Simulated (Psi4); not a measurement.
Run report: C$_{2}$H$_{7}$B, single-point calculation

C$_{2}$H$_{7}$B, computed with HF/cc-pVTZ, RHF (Psi4 1.11).

The geometry comes from this level: PBE0-D4/def2-TZVP.

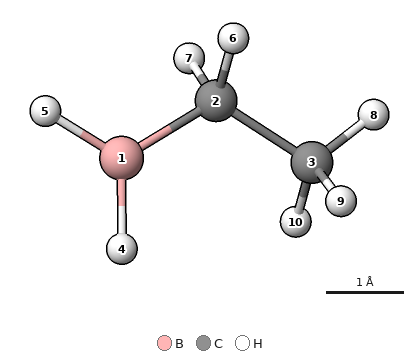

*The input geometry (ball-and-stick view, seen at a tilt; atoms are numbered from 1 in the order of the input).*

Bond lengths as drawn: B–C 1.55 Å, B–H 1.20 Å, C–C 1.52 Å and C–H 1.09 to 1.10 Å.

**Input (c2h7b.py)**
```python
import psi4

psi4.set_memory('1600 MB')
psi4.set_num_threads(1)
psi4.core.set_output_file('c2h7b.out', False)

geom = psi4.geometry("""
0 1
B     -0.923200     0.854800    -0.729500
C      0.421700     0.293700    -0.199000
C      0.384700    -0.913600     0.727600
H     -1.979600     0.366600    -0.436300
H     -0.919600     1.807100    -1.458300
H      0.950700     1.138100     0.271400
H      1.046800     0.094100    -1.084500
H      1.384300    -1.226700     1.039300
H     -0.190300    -0.697600     1.631400
H     -0.092300    -1.767800     0.240900
symmetry c1
""")

options = {'basis': 'cc-pVTZ', 'scf_type': 'df', 'guess': 'gwh'}
psi4.set_options(options)

e = psi4.energy("hf")
print(f'total energy {e:.8f} hartree = {e * 27.211386:.5f} eV')
for k, v in sorted(psi4.core.scalar_variables().items()):
    print(f'{k:45s} {v:18.10f}')
```

Hardware: 1 thread of Intel Xeon (Sapphire Rapids), 16 GiB of memory available, shared host.

Launched with:
```bash
python c2h7b.py
```

**Log**
```
=> Loading Basis Set <=

    Name: CC-PVTZ
    Role: ORBITAL
    Keyword: BASIS

         ---------------------------------------------------------
                                   SCF
                              RHF Reference
                        1 Threads,   1525 MiB Core
         ---------------------------------------------------------

  ==> Geometry <==

    Molecular point group: c1
    Full point group: C1

    Geometry (in Angstrom), charge = 0, multiplicity = 1:

       Center              X                  Y                   Z               Mass
    ------------   -----------------  -----------------  -----------------  -----------------
         B           -0.916414502779     0.814777380367    -0.694253948846    11.009305360000
         C            0.428485497221     0.253677380367    -0.163753948846    12.000000000000
         C            0.391485497221    -0.953622619633     0.762846051154    12.000000000000
         H           -1.972814502779     0.326577380367    -0.401053948846     1.007825032230
         H           -0.912814502779     1.767077380367    -1.423053948846     1.007825032230
         H            0.957485497221     1.098077380367     0.306646051154     1.007825032230
         H            1.053585497221     0.054077380367    -1.049253948846     1.007825032230
         H            1.391085497221    -1.266722619633     1.074546051154     1.007825032230
         H           -0.183514502779    -0.737622619633     1.666646051154     1.007825032230
         H           -0.085514502779    -1.807822619633     0.276146051154     1.007825032230

  Running in c1 symmetry.

  Rotational constants: A =      1.12473  B =      0.28516  C =      0.24779 [cm^-1]
  Rotational constants: A =  33718.56293  B =   8548.75140  C =   7428.52743 [MHz]
  Nuclear repulsion =   68.819287239334315

  Charge       = 0
  Multiplicity = 1
  Electrons    = 24
  Nalpha       = 12
  Nbeta        = 12

  ==> Algorithm <==

  SCF Algorithm Type is DF.
  DIIS enabled.
  MOM disabled.
  Fractional occupation disabled.
  Guess Type is GWH.
  Energy threshold   = 1.00e-06
  Density threshold  = 1.00e-06
  Integral threshold = 1.00e-12

  ==> Primary Basis <==

  Basis Set: CC-PVTZ
    Blend: CC-PVTZ
    Number of shells: 72
    Number of basis functions: 188
    Number of Cartesian functions: 210
    Spherical Harmonics?: true
    Max angular momentum: 3

   => Loading Basis Set <=

    Name: (CC-PVTZ AUX)
    Role: JKFIT
    Keyword: DF_BASIS_SCF

  ==> Integral Setup <==

  DFHelper Memory: AOs need 0.125 GiB; user supplied 1.118 GiB.
  SCF_SUBTYPE=INCORE selected. In-core MEM_DF algorithm will be used.
  Using in-core AOs.

  ==> MemDFJK: Density-Fitted J/K Matrices <==

    J tasked:                   Yes
    K tasked:                   Yes
    wK tasked:                   No
    Memory [MiB]:              1144
    Algorithm:                 Core
    Schwarz Cutoff:           1E-12
    Mask sparsity (%):       1.4713
    Fitting Condition:        1E-10

   => Auxiliary Basis Set <=

  Basis Set: (CC-PVTZ AUX)
    Blend: CC-PVTZ-JKFIT
    Number of shells: 145
    Number of basis functions: 447
    Number of Cartesian functions: 533
    Spherical Harmonics?: true
    Max angular momentum: 4

  Minimum eigenvalue in the overlap matrix is 8.0429345534E-04.
  Reciprocal condition number of the overlap matrix is 1.0024328002E-04.
    Using symmetric orthogonalization.

  ==> Pre-Iterations <==

  SCF Guess: Generalized Wolfsberg-Helmholtz applied to core Hamiltonian.

   -------------------------------------------------------
    Irrep   Nso     Nmo     Nalpha   Nbeta   Ndocc  Nsocc
   -------------------------------------------------------
     A        188     188      12      12      12       0
   -------------------------------------------------------
    Total     188     188      12      12      12       0
   -------------------------------------------------------

  ==> Iterations <==

                           Total Energy        Delta E     RMS |[F,P]|

   @DF-RHF iter   1:   -95.03827747963203   -9.50383e+01   2.77821e-02 ADIIS/DIIS
   @DF-RHF iter   2:   -84.24157760556099    1.07967e+01   1.94199e-02 ADIIS/DIIS
   @DF-RHF iter   3:   -96.13663583304364   -1.18951e+01   1.40856e-02 ADIIS/DIIS
   @DF-RHF iter   4:  -104.16972936231559   -8.03309e+00   3.84996e-03 ADIIS/DIIS
   @DF-RHF iter   5:  -104.49608459039050   -3.26355e-01   8.27111e-04 ADIIS/DIIS
   @DF-RHF iter   6:  -104.50896564750316   -1.28811e-02   2.58460e-04 ADIIS/DIIS
   @DF-RHF iter   7:  -104.51065172287257   -1.68608e-03   9.09469e-05 DIIS
   @DF-RHF iter   8:  -104.51091326523206   -2.61542e-04   2.81816e-05 DIIS
   @DF-RHF iter   9:  -104.51094026348306   -2.69983e-05   5.34658e-06 DIIS
   @DF-RHF iter  10:  -104.51094142848645   -1.16500e-06   1.24325e-06 DIIS
   @DF-RHF iter  11:  -104.51094148807346   -5.95870e-08   2.43439e-07 DIIS
  Energy and wave function converged.

  ==> Post-Iterations <==

    Orbital Energies [Eh]
    ---------------------

    Doubly Occupied:

       1A    -11.212795     2A    -11.202279     3A     -7.595116
       4A     -1.022829     5A     -0.853219     6A     -0.667239
       7A     -0.597088     8A     -0.574806     9A     -0.528437
      10A     -0.486350    11A     -0.458324    12A     -0.448508

    Virtual:

      13A      0.084274    14A      0.144160    15A      0.178991
      16A      0.197308    17A      0.207238    18A      0.225433
      19A      0.231167    20A      0.240028    21A      0.271291
      22A      0.298158    23A      0.352156    24A      0.368793
      25A      0.370245    26A      0.402121    27A      0.405020
      28A      0.452456    29A      0.469999    30A      0.535396
      31A      0.560344    32A      0.561261    33A      0.578226
      34A      0.593599    35A      0.594993    36A      0.634971
      37A      0.642771    38A      0.657058    39A      0.673345
      40A      0.711789    41A      0.711832    42A      0.806350
      43A      0.832607    44A      0.879337    45A      0.911312
      46A      0.932316    47A      0.972157    48A      0.990791
      49A      0.998735    50A      1.071383    51A      1.091267
      52A      1.144355    53A      1.151105    54A      1.182639
      55A      1.203371    56A      1.263524    57A      1.273415
      58A      1.280812    59A      1.307616    60A      1.331961
      61A      1.338304    62A      1.379515    63A      1.402464
      64A      1.404029    65A      1.455402    66A      1.495845
      67A      1.505137    68A      1.519493    69A      1.551554
      70A      1.576291    71A      1.580806    72A      1.629422
      73A      1.657678    74A      1.683471    75A      1.696259
      76A      1.742767    77A      1.773953    78A      1.834032
      79A      1.857712    80A      2.027070    81A      2.074320
      82A      2.153414    83A      2.200200    84A      2.231235
      85A      2.238043    86A      2.265363    87A      2.275193
      88A      2.299597    89A      2.394840    90A      2.496037
      91A      2.612121    92A      2.656317    93A      2.671555
      94A      2.725285    95A      2.739729    96A      2.759080
      97A      2.818735    98A      2.858658    99A      2.966896
     100A      2.981784   101A      2.994999   102A      3.086561
     103A      3.118418   104A      3.152289   105A      3.170115
     106A      3.222377   107A      3.260006   108A      3.303078
     109A      3.319285   110A      3.354059   111A      3.390130
     112A      3.400974   113A      3.446783   114A      3.458291
     115A      3.467550   116A      3.577797   117A      3.579599
     118A      3.629305   119A      3.635449   120A      3.655467
     121A      3.699911   122A      3.724656   123A      3.771131
     124A      3.771715   125A      3.794523   126A      3.846380
     127A      3.873111   128A      3.876150   129A      3.948574
     130A      3.958325   131A      3.972194   132A      3.989751
     133A      4.031917   134A      4.079472   135A      4.108467
     136A      4.146949   137A      4.162008   138A      4.184692
     139A      4.188295   140A      4.213146   141A      4.261108
     142A      4.275483   143A      4.329912   144A      4.353549
     145A      4.364565   146A      4.429319   147A      4.429847
     148A      4.440282   149A      4.459778   150A      4.489390
     151A      4.555052   152A      4.592122   153A      4.598780
     154A      4.658216   155A      4.664841   156A      4.697246
     157A      4.714702   158A      4.755520   159A      4.807390
     160A      4.808887   161A      4.871942   162A      4.977550
     163A      5.053159   164A      5.065163   165A      5.161544
     166A      5.187208   167A      5.196608   168A      5.242628
     169A      5.263811   170A      5.322294   171A      5.366243
     172A      5.384670   173A      5.487950   174A      5.583669
     175A      5.590077   176A      5.696130   177A      5.715353
     178A      5.736519   179A      5.758642   180A      5.815379
     181A      5.851342   182A      5.913046   183A      6.294657
     184A      6.311898   185A      6.343942   186A     10.199966
     187A     13.011077   188A     14.098994

    Final Occupation by Irrep:
              A
    DOCC [    12 ]
    NA   [    12 ]
    NB   [    12 ]

  @DF-RHF Final Energy:  -104.51094148807346

   => Energetics <=

    Nuclear Repulsion Energy =             68.8192872393343151
    One-Electron Energy =                -275.3663530167090130
    Two-Electron Energy =                 102.0361242893012559
    Total Energy =                       -104.5109414880734562

Computation Completed

Properties will be evaluated at   0.000000,   0.000000,   0.000000 [a0]

Properties computed using the SCF density matrix

 Multipole Moments:

 ------------------------------------------------------------------------------------
     Multipole            Electronic (a.u.)      Nuclear  (a.u.)        Total (a.u.)
 ------------------------------------------------------------------------------------

 L = 1.  Multiply by 2.5417464519 to convert [e a0] to [Debye]
 Dipole X            :         -0.9014633            1.1059659            0.2045025
 Dipole Y            :          1.2580798           -1.3079605           -0.0498807
 Dipole Z            :         -1.0312094            1.0845237            0.0533143
 Magnitude           :                                                    0.2171446

 ------------------------------------------------------------------------------------

	total time  =          2 seconds =       0.03 minutes
```

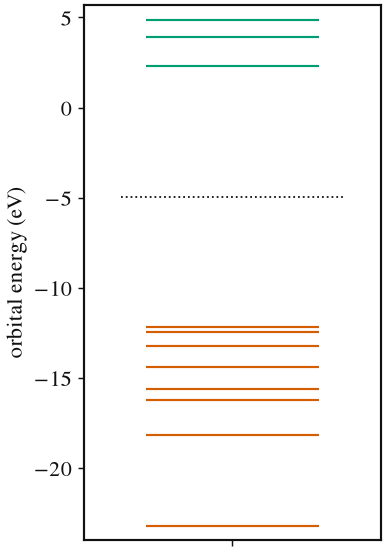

*Orbital energies near the frontier; the dotted line parts filled from empty levels, and levels within 0.02 eV of each other stand side by side.*

Highest filled −12.20 eV, lowest empty 2.29 eV, 14.49 eV apart.

**Summary**

```tsv
quantity	value
outcome	converged
total energy	−104.510941 hartree
basis functions	188
HOMO	−12.20 eV
LUMO	2.29 eV
dipole moment	0.55 D
wall time	2.7 s
peak memory	0.34 GiB
```
